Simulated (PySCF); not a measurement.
**Run report: C5H11NO, single-point calculation**

C5H11NO (pivalamide), SMILES CC(C)(C)C(N)=O, computed with r2SCAN/6-31G*, RKS (PySCF 2.14.0).

The geometry comes from this level: PBE0-D4/def2-TZVP.

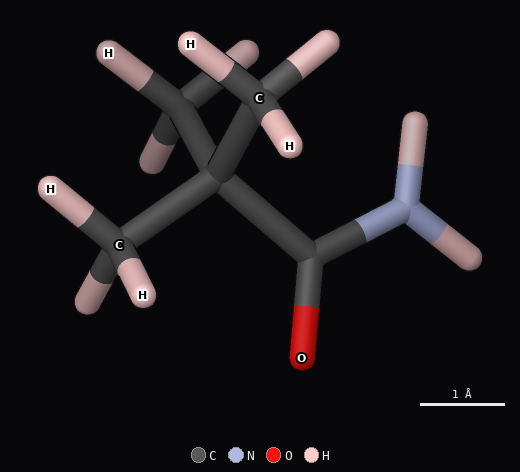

Figure 1. The input geometry (stick view, seen at a tilt). Bond lengths as drawn: C–C 1.52 to 1.53 Å, C–H 1.09 Å, C–N 1.36 Å, C–O 1.21 Å and H–N 1.00 Å.

The input (input.py)
```python
from pyscf import gto, dft

mol = gto.M(
    atom=[
    ('C', (0.918060, 0.700260, 0.996660)),
    ('C', (0.192170, -0.181260, -0.022070)),
    ('C', (1.208200, -1.020090, -0.784020)),
    ('C', (-0.797590, -1.102890, 0.694390)),
    ('C', (-0.562240, 0.700160, -1.026400)),
    ('N', (-1.501100, 1.525570, -0.497840)),
    ('O', (-0.347760, 0.672000, -2.220030)),
    ('H', (1.509780, 0.074700, 1.669990)),
    ('H', (1.596660, 1.397820, 0.500400)),
    ('H', (0.228230, 1.282520, 1.612750)),
    ('H', (0.718610, -1.650840, -1.526710)),
    ('H', (1.755670, -1.658930, -0.086270)),
    ('H', (1.921760, -0.387790, -1.313600)),
    ('H', (-1.354060, -1.713230, -0.020580)),
    ('H', (-0.256340, -1.776160, 1.364200)),
    ('H', (-1.520540, -0.549250, 1.298660)),
    ('H', (-1.692860, 1.569210, 0.484550)),
    ('H', (-2.016650, 2.118190, -1.124070)),
],
    verbose=3,
    spin=0,
    basis='6-31g*',
    max_memory=1860,
    charge=0,
)

calc0 = dft.RKS(mol, xc='r2scan')
calc0.conv_tol = 1e-10
calc0.grids.level = 5
calc0.kernel()
if not calc0.converged:
    calc0 = calc0.newton().run(calc0.mo_coeff, calc0.mo_occ)

energy = calc0.e_tot
print('E = %.10f Eh' % energy)
```

Command:
```bash
OMP_NUM_THREADS=1 python input.py
```

What the program printed
```
converged SCF energy = -326.95084607962
E = -326.9508460796 Eh
```

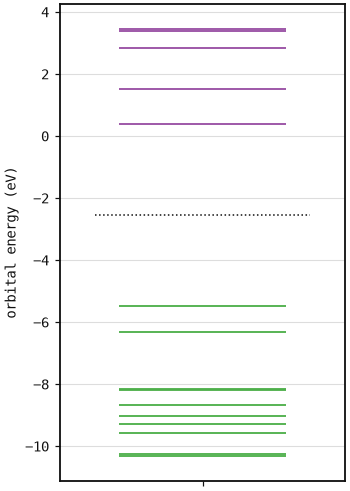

Figure 2. Orbital energies near the frontier; the dotted line parts filled from empty levels, and levels within 0.02 eV of each other stand side by side. Highest filled −5.48 eV, lowest empty 0.40 eV, 5.88 eV apart.

Results in brief

- outcome: converged
- total energy: −326.950846 hartree
- basis functions: 120
- HOMO: −5.48 eV
- LUMO: 0.40 eV
- dipole moment: 3.47 D
- hardware: 1 thread of Intel Xeon @ 2.70GHz, 189 GiB of memory available, shared host
- wall time: 1.7 min
- peak memory: 0.76 GiB
